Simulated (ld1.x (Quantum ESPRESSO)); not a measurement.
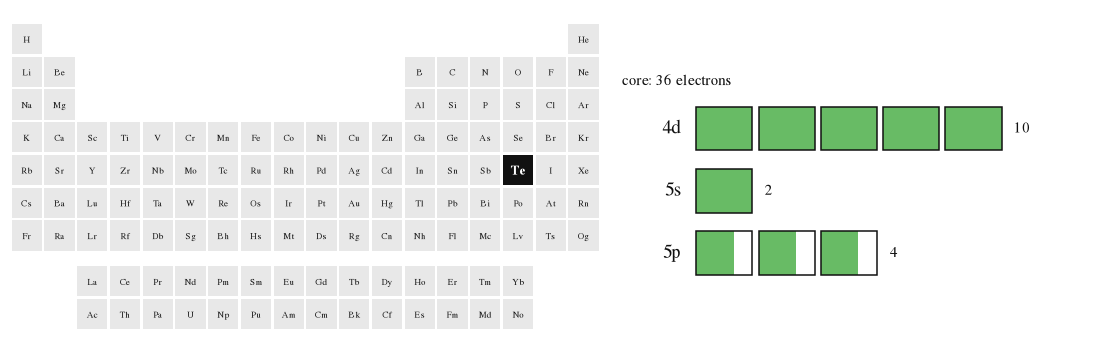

Left, the place of tellurium in the periodic table; right, the valence shells of the reference configuration: a box for each of the 2l + 1 orbitals, shaded by the share of the shell that is filled, with the electron count at the right.

# Run report: Te, pseudopotential generation (part 1 of 2)

Tellurium (Te, Z = 52), core [Kr], reference valence 4d10 5s2 5p4, valence charge 16. Computed at this level: PAW potential, PBEsol, non-relativistic, made with ld1.x (Quantum ESPRESSO) 7.5.

## Input file
```
 &input
   title='Te', zed=52., rel=0, dft='PBESOL', iswitch=3,
   config='[Kr] 4d10 4f-2 5s2 5p4',
   nld=4, rlderiv=2.40, eminld=-5.0, emaxld=5.0, deld=0.02
 /
 &inputp
   pseudotype=3, lpaw=.true., tm=.true., lloc=-1, rcloc=1.30,
   nlcc=.true., new_core_ps=.true.,
   which_augfun='BESSEL', rmatch_augfun=1.00,
   file_pseudopw='Te.UPF', file_wfcaegen='ae.wfc', file_wfcncgen='nc.wfc', file_beta='beta', file_chi='chi', file_wfcusgen='us.wfc'
 /
8
5S  1  0   2.00   0.00  1.90  2.10  0.0
5S  1  0   0.00   1.75  1.90  2.10  0.0
5P  2  1   4.00   0.00  1.80  2.20  0.0
5P  2  1   0.00  -0.05  1.80  2.20  0.0
4D  3  2  10.00   0.00  1.35  1.60  0.0
4D  3  2   0.00  -1.65  1.35  1.60  0.0
4F  4  3  -2.00   0.05  1.85  2.15  0.0
4F  4  3  -2.00   1.75  1.85  2.15  0.0
 &test
   configts(1)='4d10 5s2 5p4'
 /
```

## Input of the test run
```
 &input
   title='Te', zed=52., rel=0, dft='PBESOL', iswitch=2,
   config='[Kr] 4d10 4f-2 5s2 5p4'
 /
 &test
   file_pseudo='Te.UPF', nconf=8,
   configts(1)='4d10 5s2 5p4',
   configts(2)='4d10 5s2 5p3',
   configts(3)='4d10 5s2 5p2',
   configts(4)='4d10 5s2 5p1',
   configts(5)='4d10 5s0 5p6',
   configts(6)='4d10 5s1 5p4',
   configts(7)='4d9 5s2 5p5',
   configts(8)='4d10 5s2 5p0'
 /
```

Hardware: 1 CPU thread, shared host.

Command:
```bash
ld1.x < Te.in > Te.out
```

## Log
```
     Program LD1 v.7.5
     --------------------------- All-electron run ----------------------------

     Te

     atomic number is 52.00
     dft =PBESOL   lsd =0 sic =0 latt =0  beta=0.20 tr2=1.0E-14
     Exchange-correlation= PBESOL
                           (   1   4  10   8   0   0   0)
     mesh =1245 r(mesh) =  99.36066 a.u. xmin = -7.00 dx = 0.01250
     1 Ry =  13.60569312 eV

     n l     nl                  e(Ry)          e(Ha)          e(eV)
     1 0     1S 1( 2.00)     -2232.9952     -1116.4976    -30381.4479
     2 0     2S 1( 2.00)      -334.1872      -167.0936     -4546.8480
     2 1     2P 1( 6.00)      -313.6362      -156.8181     -4267.2383
     3 0     3S 1( 2.00)       -66.3168       -33.1584      -902.2867
     3 1     3P 1( 6.00)       -57.7262       -28.8631      -785.4054
     4 0     4S 1( 2.00)       -11.1600        -5.5800      -151.8394
     4 1     4P 1( 6.00)        -8.2034        -4.1017      -111.6130
     3 2     3D 1(10.00)       -41.7558       -20.8779      -568.1163
     4 2     4D 1(10.00)        -3.2082        -1.6041       -43.6496
     5 0     5S 1( 2.00)        -1.0283        -0.5141       -13.9906
     5 1     5P 1( 4.00)        -0.4432        -0.2216        -6.0298

     final scf error:  4.4E-15 reached in  35 iterations

     Etot =  -13222.155280 Ry,   -6611.077640 Ha, -179896.587171 eV

     Ekin =   13216.665348 Ry,    6608.332674 Ha,  179821.892833 eV
     Encl =  -31410.722773 Ry,  -15705.361387 Ha, -427364.654825 eV
     Eh   =    5307.997296 Ry,    2653.998648 Ha,   72218.982313 eV
     Exc  =    -336.095152 Ry,    -168.047576 Ha,   -4572.807492 eV

     normalization and overlap integrals

     s(1S/1S) =  1.000000  <r> =   0.0292  <r2> =    0.0011  r(max) =   0.0195
     s(2S/2S) =  1.000000  <r> =   0.1261  <r2> =    0.0187  r(max) =   0.1066
     s(2P/2P) =  1.000000  <r> =   0.1074  <r2> =    0.0140  r(max) =   0.0841
     s(3S/3S) =  1.000000  <r> =   0.3360  <r2> =    0.1288  r(max) =   0.3046
     s(3P/3P) =  1.000000  <r> =   0.3265  <r2> =    0.1234  r(max) =   0.2934
     s(4S/4S) =  1.000000  <r> =   0.7949  <r2> =    0.7139  r(max) =   0.7307
     s(4P/4P) =  1.000000  <r> =   0.8341  <r2> =    0.7932  r(max) =   0.7492
     s(3D/3D) =  1.000000  <r> =   0.2971  <r2> =    0.1044  r(max) =   0.2372
     s(4D/4D) =  1.000000  <r> =   0.9647  <r2> =    1.0933  r(max) =   0.8076
     s(5S/5S) =  1.000000  <r> =   2.1709  <r2> =    5.3521  r(max) =   1.8659
     s(5P/5P) =  1.000000  <r> =   2.6805  <r2> =    8.3170  r(max) =   2.1952

     ------------------------ End of All-electron run ------------------------

     --------------------- Generating PAW atomic setup --------------------

      Generating local potential from pseudized AE potential:
      Matching radius rcloc =   1.3000

      Local pseudo, rcloc= 1.315 Estimated cut-off energy=    14.47 Ry

      Computing core charge for nlcc:

       r > 0.58 : true rho core
      Core charge pseudized with two Bessel functions
      Integrated core pseudo-charge :  16.75
      Wfc-us  5S rcutus= 2.114  Estimated cut-off energy=    10.45 Ry
      Wfc-us  5S rcutus= 2.114  Estimated cut-off energy=    16.95 Ry
      Wfc-us  5P rcutus= 2.223  Estimated cut-off energy=    15.19 Ry
      Wfc-us  5P rcutus= 2.223  Estimated cut-off energy=    15.83 Ry
      Wfc-us  4D rcutus= 1.606  Estimated cut-off energy=    47.04 Ry
      Wfc-us  4D rcutus= 1.606  Estimated cut-off energy=    75.45 Ry
      Wfc-us  4F rcutus= 2.168  Estimated cut-off energy=    30.27 Ry
      Wfc-us  4F rcutus= 2.168  Estimated cut-off energy=    33.76 Ry

     Required augmentation: BESSEL   radius:    1.000000
     Suggested rho cutoff for augmentation: 151.16 Ry

     Estimated PAW energy = -497.880010 Ryd

     The PAW screened D coefficients
     4.02579     3.83442     0.00000     0.00000     0.00000     0.00000
     0.00000     0.00000
     3.83442     3.72621     0.00000     0.00000     0.00000     0.00000
     0.00000     0.00000
     0.00000     0.00000     1.04938     0.91895     0.00000     0.00000
     0.00000     0.00000
     0.00000     0.00000     0.91895     0.80530     0.00000     0.00000
     0.00000     0.00000
     0.00000     0.00000     0.00000     0.00000    -2.49857    -1.01250
     0.00000     0.00000
     0.00000     0.00000     0.00000     0.00000    -1.01250    -0.82445
     0.00000     0.00000
     0.00000     0.00000     0.00000     0.00000     0.00000     0.00000
    -0.04522    -0.04148
     0.00000     0.00000     0.00000     0.00000     0.00000     0.00000
    -0.04148     0.05447

     The PAW descreened D coefficients (US)
    -2.89469    -2.55437     0.00000     0.00000     0.00000     0.00000
     0.00000     0.00000
    -2.55437    -2.20368     0.00000     0.00000     0.00000     0.00000
     0.00000     0.00000
     0.00000     0.00000    -1.24458    -1.09248     0.00000     0.00000
     0.00000     0.00000
     0.00000     0.00000    -1.09248    -0.95847     0.00000     0.00000
     0.00000     0.00000
     0.00000     0.00000     0.00000     0.00000     9.38194     3.00943
     0.00000     0.00000
     0.00000     0.00000     0.00000     0.00000     3.00943    -1.01150
     0.00000     0.00000
     0.00000     0.00000     0.00000     0.00000     0.00000     0.00000
     0.64117     1.45730
     0.00000     0.00000     0.00000     0.00000     0.00000     0.00000
     1.45730     2.95898

     ------------------- End of pseudopotential generation -------------------

     --------------------------- All-electron run ----------------------------

     Te

     atomic number is 52.00
     dft = SLA  PW   PSX  PSC   lsd =0 sic =0 latt =0  beta=0.20 tr2=1.0E-14
     Exchange-correlation=  SLA  PW   PSX  PSC
                           (   1   4  10   8   0   0   0)
     mesh =1245 r(mesh) =  99.36066 a.u. xmin = -7.00 dx = 0.01250
     1 Ry =  13.60569312 eV

     n l     nl                  e(Ry)          e(Ha)          e(eV)
     1 0     1S 1( 2.00)     -2232.9952     -1116.4976    -30381.4479
     2 0     2S 1( 2.00)      -334.1872      -167.0936     -4546.8480
     2 1     2P 1( 6.00)      -313.6362      -156.8181     -4267.2383
     3 0     3S 1( 2.00)       -66.3168       -33.1584      -902.2867
     3 1     3P 1( 6.00)       -57.7262       -28.8631      -785.4054
     4 0     4S 1( 2.00)       -11.1600        -5.5800      -151.8394
     4 1     4P 1( 6.00)        -8.2034        -4.1017      -111.6130
     3 2     3D 1(10.00)       -41.7558       -20.8779      -568.1163
     4 2     4D 1(10.00)        -3.2082        -1.6041       -43.6496
     5 0     5S 1( 2.00)        -1.0283        -0.5141       -13.9906
     5 1     5P 1( 4.00)        -0.4432        -0.2216        -6.0298

     final scf error:  4.4E-15 reached in  35 iterations

     Etot =  -13222.155280 Ry,   -6611.077640 Ha, -179896.587171 eV

     Ekin =   13216.665348 Ry,    6608.332674 Ha,  179821.892833 eV
     Encl =  -31410.722773 Ry,  -15705.361387 Ha, -427364.654825 eV
     Eh   =    5307.997296 Ry,    2653.998648 Ha,   72218.982313 eV
     Exc  =    -336.095152 Ry,    -168.047576 Ha,   -4572.807492 eV

     normalization and overlap integrals

     s(1S/1S) =  1.000000  <r> =   0.0292  <r2> =    0.0011  r(max) =   0.0195
     s(2S/2S) =  1.000000  <r> =   0.1261  <r2> =    0.0187  r(max) =   0.1066
     s(2P/2P) =  1.000000  <r> =   0.1074  <r2> =    0.0140  r(max) =   0.0841
     s(3S/3S) =  1.000000  <r> =   0.3360  <r2> =    0.1288  r(max) =   0.3046
     s(3P/3P) =  1.000000  <r> =   0.3265  <r2> =    0.1234  r(max) =   0.2934
     s(4S/4S) =  1.000000  <r> =   0.7949  <r2> =    0.7139  r(max) =   0.7307
     s(4P/4P) =  1.000000  <r> =   0.8341  <r2> =    0.7932  r(max) =   0.7492
     s(3D/3D) =  1.000000  <r> =   0.2971  <r2> =    0.1044  r(max) =   0.2372
     s(4D/4D) =  1.000000  <r> =   0.9647  <r2> =    1.0933  r(max) =   0.8076
     s(5S/5S) =  1.000000  <r> =   2.1709  <r2> =    5.3521  r(max) =   1.8659
     s(5P/5P) =  1.000000  <r> =   2.6805  <r2> =    8.3170  r(max) =   2.1952

     ------------------------ End of All-electron run ------------------------

     Computing logarithmic derivative in   2.41096
     Computing logarithmic derivative in   2.41096
     Computing the partial wave expansion
     R is outside the sphere for l=    0 j= 0.00
     R is outside the sphere for l=    0 j= 0.00
     R is outside the sphere for l=    1 j= 0.00
     R is outside the sphere for l=    1 j= 0.00
     R is outside the sphere for l=    2 j= 0.00
     R is outside the sphere for l=    2 j= 0.00
     R is outside the sphere for l=    3 j= 0.00
     R is outside the sphere for l=    3 j= 0.00

     ---------------------- Testing the pseudopotential ----------------------

     Te

     atomic number is 52.00   valence charge is 16.00
     dft = SLA  PW   PSX  PSC   lsd =0 sic =0 latt =0  beta=0.20 tr2=1.0E-14
     mesh =1245 r(mesh) =  99.36066 xmin = -7.00 dx = 0.01250

     n l     nl             e AE (Ry)        e PS (Ry)    De AE-PS (Ry)
     3 2     4D   1(10.00)       -3.20819       -3.20819        0.00000
     1 0     5S   1( 2.00)       -1.02829       -1.02829        0.00000
     2 1     5P   1( 4.00)       -0.44318       -0.44318        0.00000

     eps = 2.5E-18  iter =  1

     Etot =  -13222.155280 Ry,   -6611.077640 Ha, -179896.587171 eV
     Etotps =  -497.880010 Ry,    -248.940005 Ha,   -6774.002634 eV

     Ekin =     337.962034 Ry,     168.981017 Ha,    4598.207722 eV
     Encl =    -661.583483 Ry,    -330.791742 Ha,   -9001.301848 eV
     Ehrt =     161.836590 Ry,      80.918295 Ha,    2201.898984 eV
     Ecxc =    -336.095152 Ry,    -168.047576 Ha,   -4572.807492 eV
     (Ecc =     -50.089070 Ry,     -25.044535 Ha,    -681.496517 eV)

     ---------------------- End of pseudopotential test ----------------------
```

## Output of the test run (extracts)
```
     ---------------------- Testing the pseudopotential ----------------------

     Te

     atomic number is 52.00   valence charge is 16.00
     dft =SLA  PW   PSX  PSC   lsd =0 sic =0 latt =0  beta=0.20 tr2=1.0E-14
     mesh =1245 r(mesh) =  99.36066 xmin = -7.00 dx = 0.01250

     n l     nl             e AE (Ry)        e PS (Ry)    De AE-PS (Ry)
     3 2     4D   1(10.00)       -3.20819       -3.20819        0.00000
     1 0     5S   1( 2.00)       -1.02829       -1.02829        0.00000
     2 1     5P   1( 4.00)       -0.44318       -0.44318        0.00000

     eps = 3.2E-17  iter =  1

     Etot =  -13222.155280 Ry,   -6611.077640 Ha, -179896.587170 eV
     Etotps =  -497.880011 Ry,    -248.940005 Ha,   -6774.002638 eV

     Ekin =     337.962034 Ry,     168.981017 Ha,    4598.207723 eV
     Encl =    -661.583484 Ry,    -330.791742 Ha,   -9001.301854 eV
     Ehrt =     161.836590 Ry,      80.918295 Ha,    2201.898985 eV
     Ecxc =    -336.095152 Ry,    -168.047576 Ha,   -4572.807492 eV
     (Ecc =     -50.089070 Ry,     -25.044535 Ha,    -681.496517 eV)

     ---------------------- End of pseudopotential test ----------------------

     ---------------------- Testing the pseudopotential ----------------------

     Te

     atomic number is 52.00   valence charge is 16.00
     dft =SLA  PW   PSX  PSC   lsd =0 sic =0 latt =0  beta=0.20 tr2=1.0E-14
     mesh =1245 r(mesh) =  99.36066 xmin = -7.00 dx = 0.01250

     n l     nl             e AE (Ry)        e PS (Ry)    De AE-PS (Ry)
     3 2     4D   1(10.00)       -3.86799       -3.86954        0.00155
     1 0     5S   1( 2.00)       -1.63266       -1.63252       -0.00014
     2 1     5P   1( 3.00)       -1.00909       -1.00905       -0.00004

     eps = 6.5E-15  iter = 23

     Etot =  -13221.435319 Ry,   -6610.717660 Ha, -179886.791603 eV
     Etotps =  -497.160060 Ry,    -248.580030 Ha,   -6764.207211 eV
     dEtot_ae =       0.719961 Ry
     dEtot_ps =       0.719951 Ry,   Delta E=       0.000010 Ry

     Ekin =     337.113554 Ry,     168.556777 Ha,    4586.663569 eV
     Encl =    -650.591845 Ry,    -325.295923 Ha,   -8851.752995 eV
     Ehrt =     151.876209 Ry,      75.938104 Ha,    2066.381090 eV
     Ecxc =    -335.557978 Ry,    -167.778989 Ha,   -4565.498876 eV
     (Ecc =     -50.089070 Ry,     -25.044535 Ha,    -681.496517 eV)

     ---------------------- End of pseudopotential test ----------------------

     ---------------------- Testing the pseudopotential ----------------------

     Te

     atomic number is 52.00   valence charge is 16.00
     dft =SLA  PW   PSX  PSC   lsd =0 sic =0 latt =0  beta=0.20 tr2=1.0E-14
     mesh =1245 r(mesh) =  99.36066 xmin = -7.00 dx = 0.01250

     n l     nl             e AE (Ry)        e PS (Ry)    De AE-PS (Ry)
     3 2     4D   1(10.00)       -4.62043       -4.62492        0.00449
     1 0     5S   1( 2.00)       -2.30281       -2.30231       -0.00050
     2 1     5P   1( 2.00)       -1.63864       -1.63844       -0.00020

     eps = 6.6E-15  iter = 30

     Etot =  -13220.116006 Ry,   -6610.058003 Ha, -179868.841423 eV
     Etotps =  -495.840856 Ry,    -247.920428 Ha,   -6746.258520 eV
     dEtot_ae =       2.039275 Ry
     dEtot_ps =       2.039155 Ry,   Delta E=       0.000120 Ry

     Ekin =     335.501198 Ry,     167.750599 Ha,    4564.726346 eV
     Encl =    -637.633545 Ry,    -318.816773 Ha,   -8675.446340 eV
     Ehrt =     141.227663 Ry,      70.613831 Ha,    1921.500241 eV
     Ecxc =    -334.936172 Ry,    -167.468086 Ha,   -4557.038767 eV
     (Ecc =     -50.089070 Ry,     -25.044535 Ha,    -681.496517 eV)

     ---------------------- End of pseudopotential test ----------------------
```

(Continued in part 2.) Outcome of the run: generated, with a ghost state.

Run time: the run behind this took 2.2 s of wall time on one thread (processor not recorded).
